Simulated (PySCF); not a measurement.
# SiB⁻ (triplet): the SCF solver's settings

Aim: find out which solver settings change the answer for SiB⁻ (triplet).

Computed with PySCF 2.14.0. Level: each script names its method and basis.

1 further run of the same task is left out (it didn't finish).

### 1 The system as given

SiB⁻ (triplet): 2 atoms, charge -1, spin multiplicity 3.

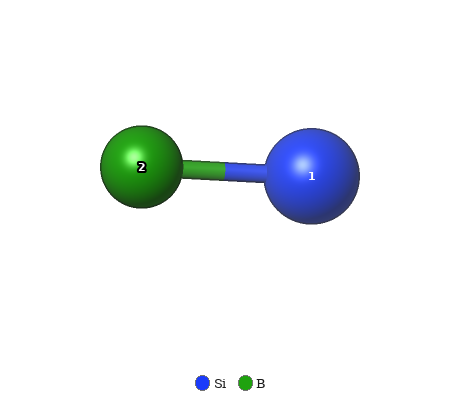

Start geometry, drawn with silicon blue, boron green; atoms are numbered from 1 in the order of the file.

### 2 Base script

The input, input.py:

```python
from pyscf import gto, scf

mol = gto.M(
    atom='Si 0 0 0; B 0 0 1.827',
    basis='pcseg-1',
    charge=-1,
    spin=2,
    verbose=4,
)
mf = scf.UHF(mol)
mf.kernel()
mf.analyze()
print('orbital energies (hartree):', [e[max(0, n-3):n+3].round(4) for e, n in zip(mf.mo_energy, mol.nelec)])
```

Command:

```sh
$ python input.py
```

The log of this run is left out.

Base result: E(SCF) = -313.439170 Eh, ⟨S²⟩ = 2.337.

⟨S²⟩ = 2.34 against 2.00 for a pure state: the determinant is spin-contaminated. The bond length is a typed value, not an optimised one. The dipole of an ion depends on the origin. The triplet is typed in the script; nothing here shows that it is the ground state.

### 3 DIIS space 4

Variant 1 changes DIIS space: default → 4.

Changes to input.py since step 2:

```diff
@@ -10,2 +10,3 @@
 mf = scf.UHF(mol)
+mf.diis_space = 4
 mf.kernel()
```

Command:

```sh
$ python input.py
```

Log:

```text
PySCF version 2.14.0

[INPUT] verbose = 4
[INPUT] num. atoms = 2
[INPUT] num. electrons = 20
[INPUT] charge = -1
[INPUT] spin (= nelec alpha-beta = 2S) = 2
[INPUT] symmetry False subgroup None
[INPUT] Mole.unit = angstrom
[INPUT] Symbol           X                Y                Z      unit          X                Y                Z       unit  Magmom
[INPUT]  1 Si     0.000000000000   0.000000000000   0.000000000000 AA    0.000000000000   0.000000000000   0.000000000000 Bohr   0.0
[INPUT]  2 B      0.000000000000   0.000000000000   1.827000000000 AA    0.000000000000   0.000000000000   3.452529629580 Bohr   0.0

nuclear repulsion = 20.2749889241379
number of shells = 6
number of NR pGTOs = 69
number of NR cGTOs = 32
basis = pcseg-1
ecp = {}

******** <class 'pyscf.scf.uhf.UHF'> ********
method = UHF
initial guess = minao
damping factor = 0
level_shift factor = 0
DIIS = <class 'pyscf.scf.diis.CDIIS'>
diis_start_cycle = 1
diis_space = 4
diis_damp = 0
SCF conv_tol = 1e-09
SCF conv_tol_grad = None
SCF max_cycles = 50
direct_scf = True
direct_scf_tol = 1e-13
number electrons alpha = 11  beta = 9
Set gradient conv threshold to 3.16228e-05
init E= -313.373584224134
[... the frontier-level lines of each cycle are left out ...]

cycle= 1 E= -313.40421147635  delta_E= -0.0306  |g|= 0.108  |ddm|= 1.25
cycle= 2 E= -313.421703664069  delta_E= -0.0175  |g|= 0.0478  |ddm|= 0.379
cycle= 3 E= -313.426947342533  delta_E= -0.00524  |g|= 0.0313  |ddm|= 0.162
cycle= 4 E= -313.429606543626  delta_E= -0.00266  |g|= 0.0192  |ddm|=  0.1
cycle= 5 E= -313.431495944376  delta_E= -0.00189  |g|= 0.0151  |ddm|= 0.0831
cycle= 6 E= -313.433340744537  delta_E= -0.00184  |g|= 0.0119  |ddm|= 0.099
cycle= 7 E= -313.434655908581  delta_E= -0.00132  |g|= 0.0105  |ddm|= 0.0821
cycle= 8 E= -313.435477543683  delta_E= -0.000822  |g|= 0.0101  |ddm|= 0.0522
cycle= 9 E= -313.436124151434  delta_E= -0.000647  |g|= 0.00983  |ddm|= 0.0404
cycle= 10 E= -313.438195358869  delta_E= -0.00207  |g|= 0.00703  |ddm|= 0.154
cycle= 11 E= -313.439033518701  delta_E= -0.000838  |g|= 0.00466  |ddm|= 0.209
cycle= 12 E= -313.439013379068  delta_E= 2.01e-05  |g|= 0.00341  |ddm|= 0.107
cycle= 13 E= -313.439144243591  delta_E= -0.000131  |g|= 0.00152  |ddm|= 0.0383
cycle= 14 E= -313.43916828952  delta_E= -2.4e-05  |g|= 0.000532  |ddm|= 0.0226
cycle= 15 E= -313.439169607066  delta_E= -1.32e-06  |g|= 0.000274  |ddm|= 0.00318
cycle= 16 E= -313.439170141247  delta_E= -5.34e-07  |g|= 0.000117  |ddm|= 0.00328
cycle= 17 E= -313.43917019582  delta_E= -5.46e-08  |g|= 8.21e-05  |ddm|= 0.00069
cycle= 18 E= -313.439170231751  delta_E= -3.59e-08  |g|= 5.71e-05  |ddm|= 0.000562
cycle= 19 E= -313.439170269472  delta_E= -3.77e-08  |g|= 1.91e-05  |ddm|= 0.000664
cycle= 20 E= -313.439170273293  delta_E= -3.82e-09  |g|= 5.84e-06  |ddm|= 0.000257
cycle= 21 E= -313.439170273427  delta_E= -1.34e-10  |g|= 2.87e-06  |ddm|= 4.13e-05
Extra cycle  E= -313.439170273445  delta_E= -1.76e-11  |g|= 1.82e-06  |ddm|= 1.29e-05
converged SCF energy = -313.439170273445  <S^2> = 2.3368927  2S+1 = 3.216764
**** SCF Summaries ****
Total Energy =                        -313.439170273444915
Nuclear Repulsion Energy =              20.274988924137929
One-electron Energy =                 -478.204872546688932
Two-electron Energy =                  144.490713349106130
Two-electron Coulomb Energy =          168.801204996653610
DFT Exchange-Correlation Energy =      -24.310491647547479
**** MO energy ****
                             alpha | beta                alpha | beta
MO #1   energy= -68.5185598636223  | -68.51800324803    occ= 1 | 1
MO #2   energy= -7.41028490364399  | -7.38019981174753  occ= 1 | 1
MO #3   energy= -5.88569116715584  | -5.88492075917631  occ= 1 | 1
MO #4   energy= -4.00255241142461  | -4.0014382739566   occ= 1 | 1
MO #5   energy= -3.99962259509011  | -3.99434442416216  occ= 1 | 1
MO #6   energy= -3.9908133555434   | -3.99309863259677  occ= 1 | 1
MO #7   energy= -0.502894511385519 | -0.403360098968773 occ= 1 | 1
MO #8   energy= -0.251042438905513 | -0.145557788312525 occ= 1 | 1
MO #9   energy= -0.111966224306608 | -0.0493328334009577 occ= 1 | 1
MO #10  energy= -0.096706103936488 | 0.210565104901606  occ= 1 | 0
MO #11  energy= -0.0830608808016082 | 0.270608182696259  occ= 1 | 0
MO #12  energy= 0.253009500639253  | 0.32900719429738   occ= 0 | 0
MO #13  energy= 0.275098337541287  | 0.342860999977342  occ= 0 | 0
MO #14  energy= 0.328455541455893  | 0.344650390468688  occ= 0 | 0
MO #15  energy= 0.503477381942622  | 0.510564754869924  occ= 0 | 0
MO #16  energy= 0.506304123007059  | 0.529673139570404  occ= 0 | 0
MO #17  energy= 0.52417681028459   | 0.549386889420578  occ= 0 | 0
MO #18  energy= 0.538420316920493  | 0.592983309562583  occ= 0 | 0
MO #19  energy= 0.675377235964049  | 0.755198907085844  occ= 0 | 0
MO #20  energy= 0.676162842290855  | 0.757424426630009  occ= 0 | 0
MO #21  energy= 0.739722606451937  | 0.812424370140296  occ= 0 | 0
MO #22  energy= 0.889378288924905  | 0.948270699773885  occ= 0 | 0
MO #23  energy= 1.04953050551879   | 1.05308466754406   occ= 0 | 0
MO #24  energy= 1.05471290567425   | 1.05425619635567   occ= 0 | 0
MO #25  energy= 1.05633418554083   | 1.09111478311444   occ= 0 | 0
MO #26  energy= 1.07714831784861   | 1.10262791206805   occ= 0 | 0
MO #27  energy= 1.39794309728701   | 1.44017356461533   occ= 0 | 0
MO #28  energy= 1.96489435663392   | 2.05173225613139   occ= 0 | 0
MO #29  energy= 1.96489609654652   | 2.05173943012323   occ= 0 | 0
MO #30  energy= 2.08821067238906   | 2.17261895616148   occ= 0 | 0
MO #31  energy= 2.09787640645805   | 2.18009197927896   occ= 0 | 0
MO #32  energy= 2.40360882844989   | 2.47192038085902   occ= 0 | 0

To work with the spin densities directly, `use mulliken_meta_spin()` only printing them here.

 ** Mulliken spin pop alpha/beta on meta-lowdin orthogonal AOs **
 ** Mulliken Spin Density (per AO)  **
spin_pop of  0 Si 1s        0.00000
spin_pop of  0 Si 2s        0.00000
spin_pop of  0 Si 3s       -0.01319
spin_pop of  0 Si 4s        0.01140
spin_pop of  0 Si 2px       0.00000
spin_pop of  0 Si 2py      -0.00000
spin_pop of  0 Si 2pz       0.00000
spin_pop of  0 Si 3px       0.17077
spin_pop of  0 Si 3py      -0.26409
spin_pop of  0 Si 3pz       0.06046
spin_pop of  0 Si 4px      -0.00347
spin_pop of  0 Si 4py      -0.01376
spin_pop of  0 Si 4pz       0.00134
spin_pop of  0 Si 3dxy      0.00001
spin_pop of  0 Si 3dyz      0.00382
spin_pop of  0 Si 3dz^2     0.00040
spin_pop of  0 Si 3dxz      0.00402
spin_pop of  0 Si 3dx2-y2    0.00000
spin_pop of  1 B 1s        0.00003
spin_pop of  1 B 2s        0.29393
spin_pop of  1 B 3s        0.01003
spin_pop of  1 B 2px       0.53407
spin_pop of  1 B 2py       0.53937
spin_pop of  1 B 2pz       0.63385
spin_pop of  1 B 3px       0.01355
spin_pop of  1 B 3py       0.01548
spin_pop of  1 B 3pz       0.00161
spin_pop of  1 B 3dxy     -0.00000
spin_pop of  1 B 3dyz      0.00002
spin_pop of  1 B 3dz^2     0.00012
spin_pop of  1 B 3dxz      0.00022
spin_pop of  1 B 3dx2-y2   -0.00000
 ** Mulliken Spin Density (per atom)  **
spin density of  0 Si =     -0.04228
spin density of  1 B =      2.04228
 ** Mulliken pop alpha/beta on meta-lowdin orthogonal AOs **
 ** Mulliken pop       alpha | beta **
pop of  0 Si 1s        1.00000 | 1.00000
pop of  0 Si 2s        0.99998 | 0.99998
pop of  0 Si 3s        0.80543 | 0.81862
pop of  0 Si 4s        0.02262 | 0.01121
pop of  0 Si 2px       1.00000 | 0.99999
pop of  0 Si 2py       1.00000 | 1.00000
pop of  0 Si 2pz       1.00000 | 0.99999
pop of  0 Si 3px       0.40221 | 0.23144
pop of  0 Si 3py       0.32857 | 0.59265
pop of  0 Si 3pz       0.61974 | 0.55928
pop of  0 Si 4px       0.00254 | 0.00601
pop of  0 Si 4py       0.00163 | 0.01539
pop of  0 Si 4pz       0.00346 | 0.00212
pop of  0 Si 3dxy      0.00063 | 0.00062
pop of  0 Si 3dyz      0.00406 | 0.00024
pop of  0 Si 3dz^2     0.00436 | 0.00397
pop of  0 Si 3dxz      0.00411 | 0.00010
pop of  0 Si 3dx2-y2    0.00015 | 0.00015
pop of  1 B 1s        0.99998 | 0.99995
pop of  1 B 2s        0.77368 | 0.47975
pop of  1 B 3s        0.01013 | 0.00010
pop of  1 B 2px       0.57709 | 0.04302
pop of  1 B 2py       0.64953 | 0.11016
pop of  1 B 2pz       0.75377 | 0.11992
pop of  1 B 3px       0.01375 | 0.00020
pop of  1 B 3py       0.01600 | 0.00052
pop of  1 B 3pz       0.00503 | 0.00342
pop of  1 B 3dxy      0.00000 | 0.00001
pop of  1 B 3dyz      0.00022 | 0.00021
pop of  1 B 3dz^2     0.00103 | 0.00092
pop of  1 B 3dxz      0.00030 | 0.00008
pop of  1 B 3dx2-y2    0.00000 | 0.00000
In total            11.00000 | 9.00000
 ** Mulliken atomic charges   ( Nelec_alpha | Nelec_beta ) **
charge of  0Si =     -0.44124  (     7.19948      7.24176 )
charge of  1B =     -0.55876  (     3.80052      1.75824 )

WARN: System has nonzero charge -1; the dipole moment is origin-dependent.
Location of origin: [0. 0. 0.]

Dipole moment(X, Y, Z, Debye):  0.00000,  0.00000, -3.28484
orbital energies (hartree): [array([-0.112 , -0.0967, -0.0831,  0.253 ,  0.2751,  0.3285]), array([-0.4034, -0.1456, -0.0493,  0.2106,  0.2706,  0.329 ])]
```

Run time: 1.1 s. Hardware: 1 thread, shared host.

Outcome: E(SCF) = -313.439170 Eh (no change), 21 cycles, ⟨S²⟩ = 2.337.

### 4 Convergence threshold 1e-13 hartree

Variant 2 changes convergence threshold: default → 1e-13 hartree.

Changes to input.py since step 2:

```diff
@@ -10,2 +10,3 @@
 mf = scf.UHF(mol)
+mf.conv_tol = 1e-13
 mf.kernel()
```

Command:

```sh
$ python input.py
```

Log:

```text
[... 27 set-up lines left out, the same as in an earlier log ...]
diis_space = 8
[... 1 set-up line left out, the same as in an earlier log ...]
SCF conv_tol = 1e-13
[... 5 set-up lines left out, the same as in an earlier log ...]
Set gradient conv threshold to 3.16228e-07
init E= -313.373584224134
[... the frontier-level lines of each cycle are left out ...]

cycle= 1 E= -313.40421147635  delta_E= -0.0306  |g|= 0.108  |ddm|= 1.25
cycle= 2 E= -313.421703664069  delta_E= -0.0175  |g|= 0.0478  |ddm|= 0.379
cycle= 3 E= -313.426947342533  delta_E= -0.00524  |g|= 0.0313  |ddm|= 0.162
cycle= 4 E= -313.429606543626  delta_E= -0.00266  |g|= 0.0192  |ddm|=  0.1
cycle= 5 E= -313.431495944376  delta_E= -0.00189  |g|= 0.0151  |ddm|= 0.0831
cycle= 6 E= -313.433531200071  delta_E= -0.00204  |g|= 0.0117  |ddm|= 0.113
cycle= 7 E= -313.434772803254  delta_E= -0.00124  |g|= 0.0103  |ddm|= 0.0754
cycle= 8 E= -313.435820799287  delta_E= -0.00105  |g|= 0.00993  |ddm|= 0.0644
cycle= 9 E= -313.438651360882  delta_E= -0.00283  |g|= 0.0058  |ddm|= 0.225
cycle= 10 E= -313.439137603079  delta_E= -0.000486  |g|= 0.00295  |ddm|= 0.124
cycle= 11 E= -313.438983751182  delta_E= 0.000154  |g|= 0.00402  |ddm|= 0.0788
cycle= 12 E= -313.439163333559  delta_E= -0.00018  |g|= 0.000861  |ddm|= 0.0613
cycle= 13 E= -313.439142524315  delta_E= 2.08e-05  |g|= 0.00158  |ddm|= 0.0228
cycle= 14 E= -313.439165352019  delta_E= -2.28e-05  |g|= 0.000708  |ddm|= 0.0149
cycle= 15 E= -313.439169253004  delta_E= -3.9e-06  |g|= 0.000308  |ddm|= 0.00555
cycle= 16 E= -313.439170120514  delta_E= -8.68e-07  |g|= 0.000122  |ddm|= 0.00294
cycle= 17 E= -313.439170272964  delta_E= -1.52e-07  |g|= 9.27e-06  |ddm|= 0.00195
cycle= 18 E= -313.439170273331  delta_E= -3.68e-10  |g|= 4.42e-06  |ddm|= 0.000135
cycle= 19 E= -313.43917027342  delta_E= -8.91e-11  |g|= 2.19e-06  |ddm|= 3.36e-05
cycle= 20 E= -313.439170273459  delta_E= -3.85e-11  |g|= 7.62e-07  |ddm|= 2.92e-05
cycle= 21 E= -313.439170273461  delta_E= -2.56e-12  |g|= 2.25e-07  |ddm|= 6.05e-06
cycle= 22 E= -313.439170273461  delta_E= 5.68e-14  |g|= 7.77e-08  |ddm|= 2.2e-06
Extra cycle  E= -313.439170273462  delta_E= -3.41e-13  |g|= 4.93e-08  |ddm|= 2.33e-07
converged SCF energy = -313.439170273462  <S^2> = 2.3368915  2S+1 = 3.2167633
**** SCF Summaries ****
Total Energy =                        -313.439170273461741
Nuclear Repulsion Energy =              20.274988924137929
One-electron Energy =                 -478.204872465361120
Two-electron Energy =                  144.490713267761436
Two-electron Coulomb Energy =          168.801204475111518
DFT Exchange-Correlation Energy =      -24.310491207350083
**** MO energy ****
                             alpha | beta                alpha | beta
MO #1   energy= -68.5185587476598  | -68.5180021393247  occ= 1 | 1
MO #2   energy= -7.41028706924507  | -7.38020206918543  occ= 1 | 1
MO #3   energy= -5.88569020388124  | -5.88491980660398  occ= 1 | 1
MO #4   energy= -4.00255156716017  | -4.00143734686706  occ= 1 | 1
MO #5   energy= -3.99962154502362  | -3.99434360938857  occ= 1 | 1
MO #6   energy= -3.99081241675137  | -3.99309752870832  occ= 1 | 1
MO #7   energy= -0.502894912321574 | -0.403360021359318 occ= 1 | 1
MO #8   energy= -0.251042751851321 | -0.145558330272115 occ= 1 | 1
MO #9   energy= -0.111965988833027 | -0.0493324358409355 occ= 1 | 1
MO #10  energy= -0.0967058136945935 | 0.210565650802048  occ= 1 | 0
MO #11  energy= -0.0830615849976044 | 0.270607459447979  occ= 1 | 0
MO #12  energy= 0.25300952464358   | 0.329006415769547  occ= 0 | 0
MO #13  energy= 0.275098188264865  | 0.342861206618978  occ= 0 | 0
MO #14  energy= 0.328455450910432  | 0.344649744383969  occ= 0 | 0
MO #15  energy= 0.503477095584919  | 0.510565167768282  occ= 0 | 0
MO #16  energy= 0.506303675382197  | 0.529673262495769  occ= 0 | 0
MO #17  energy= 0.524177282092656  | 0.549387728957025  occ= 0 | 0
MO #18  energy= 0.538420618492501  | 0.592982617589688  occ= 0 | 0
MO #19  energy= 0.675377329379704  | 0.755197720718529  occ= 0 | 0
MO #20  energy= 0.676161919556245  | 0.757422955808506  occ= 0 | 0
MO #21  energy= 0.739722843067263  | 0.812424016344559  occ= 0 | 0
MO #22  energy= 0.889377737272016  | 0.948269827030705  occ= 0 | 0
MO #23  energy= 1.04953112508678   | 1.05308578665413   occ= 0 | 0
MO #24  energy= 1.05471311944488   | 1.05425734763861   occ= 0 | 0
MO #25  energy= 1.05633443500471   | 1.09111478381565   occ= 0 | 0
MO #26  energy= 1.0771488647561    | 1.10262825095319   occ= 0 | 0
MO #27  energy= 1.39794296925067   | 1.44017324852714   occ= 0 | 0
MO #28  energy= 1.96489336449201   | 2.05173037762244   occ= 0 | 0
MO #29  energy= 1.96489510437236   | 2.05173755214376   occ= 0 | 0
MO #30  energy= 2.0882096431489    | 2.17261731393566   occ= 0 | 0
MO #31  energy= 2.0978752507357    | 2.18009083419504   occ= 0 | 0
MO #32  energy= 2.40360773631658   | 2.47191926393097   occ= 0 | 0

To work with the spin densities directly, `use mulliken_meta_spin()` only printing them here.

 ** Mulliken spin pop alpha/beta on meta-lowdin orthogonal AOs **
 ** Mulliken Spin Density (per AO)  **
spin_pop of  0 Si 1s        0.00000
spin_pop of  0 Si 2s        0.00000
spin_pop of  0 Si 3s       -0.01319
spin_pop of  0 Si 4s        0.01140
spin_pop of  0 Si 2px       0.00000
spin_pop of  0 Si 2py      -0.00000
spin_pop of  0 Si 2pz       0.00000
spin_pop of  0 Si 3px       0.17078
spin_pop of  0 Si 3py      -0.26408
spin_pop of  0 Si 3pz       0.06046
spin_pop of  0 Si 4px      -0.00347
spin_pop of  0 Si 4py      -0.01376
spin_pop of  0 Si 4pz       0.00134
spin_pop of  0 Si 3dxy      0.00001
spin_pop of  0 Si 3dyz      0.00382
spin_pop of  0 Si 3dz^2     0.00040
spin_pop of  0 Si 3dxz      0.00402
spin_pop of  0 Si 3dx2-y2    0.00000
spin_pop of  1 B 1s        0.00003
spin_pop of  1 B 2s        0.29393
spin_pop of  1 B 3s        0.01003
spin_pop of  1 B 2px       0.53407
spin_pop of  1 B 2py       0.53936
spin_pop of  1 B 2pz       0.63386
spin_pop of  1 B 3px       0.01355
spin_pop of  1 B 3py       0.01548
spin_pop of  1 B 3pz       0.00161
spin_pop of  1 B 3dxy     -0.00000
spin_pop of  1 B 3dyz      0.00002
spin_pop of  1 B 3dz^2     0.00012
spin_pop of  1 B 3dxz      0.00022
spin_pop of  1 B 3dx2-y2   -0.00000
 ** Mulliken Spin Density (per atom)  **
spin density of  0 Si =     -0.04227
spin density of  1 B =      2.04227
 ** Mulliken pop alpha/beta on meta-lowdin orthogonal AOs **
 ** Mulliken pop       alpha | beta **
pop of  0 Si 1s        1.00000 | 1.00000
pop of  0 Si 2s        0.99998 | 0.99998
pop of  0 Si 3s        0.80543 | 0.81862
pop of  0 Si 4s        0.02262 | 0.01121
pop of  0 Si 2px       1.00000 | 0.99999
pop of  0 Si 2py       1.00000 | 1.00000
pop of  0 Si 2pz       1.00000 | 0.99999
pop of  0 Si 3px       0.40222 | 0.23144
pop of  0 Si 3py       0.32857 | 0.59265
pop of  0 Si 3pz       0.61974 | 0.55928
pop of  0 Si 4px       0.00254 | 0.00601
pop of  0 Si 4py       0.00163 | 0.01539
pop of  0 Si 4pz       0.00346 | 0.00212
pop of  0 Si 3dxy      0.00063 | 0.00062
pop of  0 Si 3dyz      0.00406 | 0.00024
pop of  0 Si 3dz^2     0.00436 | 0.00397
pop of  0 Si 3dxz      0.00411 | 0.00010
pop of  0 Si 3dx2-y2    0.00015 | 0.00015
pop of  1 B 1s        0.99998 | 0.99995
pop of  1 B 2s        0.77368 | 0.47975
pop of  1 B 3s        0.01013 | 0.00010
pop of  1 B 2px       0.57709 | 0.04302
pop of  1 B 2py       0.64953 | 0.11016
pop of  1 B 2pz       0.75377 | 0.11992
pop of  1 B 3px       0.01375 | 0.00020
pop of  1 B 3py       0.01600 | 0.00052
pop of  1 B 3pz       0.00503 | 0.00342
pop of  1 B 3dxy      0.00000 | 0.00001
pop of  1 B 3dyz      0.00022 | 0.00021
pop of  1 B 3dz^2     0.00103 | 0.00092
pop of  1 B 3dxz      0.00030 | 0.00008
pop of  1 B 3dx2-y2    0.00000 | 0.00000
In total            11.00000 | 9.00000
 ** Mulliken atomic charges   ( Nelec_alpha | Nelec_beta ) **
charge of  0Si =     -0.44125  (     7.19949      7.24176 )
charge of  1B =     -0.55875  (     3.80051      1.75824 )

WARN: System has nonzero charge -1; the dipole moment is origin-dependent.
Location of origin: [0. 0. 0.]

Dipole moment(X, Y, Z, Debye):  0.00000,  0.00000, -3.28484
orbital energies (hartree): [array([-0.112 , -0.0967, -0.0831,  0.253 ,  0.2751,  0.3285]), array([-0.4034, -0.1456, -0.0493,  0.2106,  0.2706,  0.329 ])]
```

It took 1.2 s on 1 thread, shared host.

This run: E(SCF) = -313.439170 Eh (no change), 22 cycles, ⟨S²⟩ = 2.337.

[end of part 1 of 3]
